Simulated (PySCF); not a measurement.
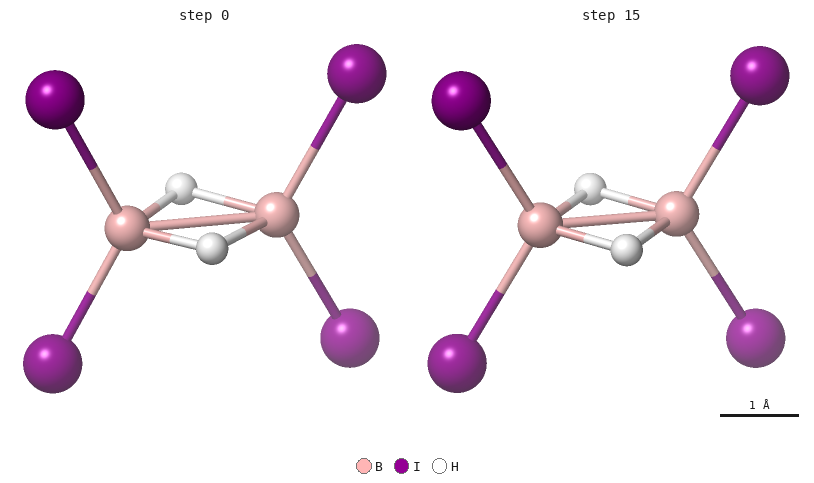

The structure of B2H2I4 before (left) and after (right) a relaxation, at one scale.

Style: ball-and-stick. Shown at a tilt.

The start comes from GFN2-xTB. Its atoms were then displaced at random by about 0.03 Å.

Method: PBE0-D3(BJ)/def2-SVP geometry optimisation, gas phase (PySCF). 

Question: Summarise the run.

Answer: The atom that moves furthest after the best rigid fit is an H atom (0.11 Å). By element the largest moves are H 0.11 Å, B 0.10 Å, I 0.06 Å. Among the contacts that change: B–B 1.967 → 1.807 Å, B–I 2.038 → 2.145 Å, B–H 1.428 → 1.345 Å, B–H 1.399 → 1.344 Å. Bond angles that change, for instance: H–B–H 83.9° → 95.7°, B–H–B 92.6° → 84.4°, B–H–B 91.5° → 84.4°. After 15 geometry steps the energy has fallen by 7.14 kcal/mol. The run took 3.5 min on 1 thread of Intel(R) Xeon(R) 6975P-C, with other jobs on the host.
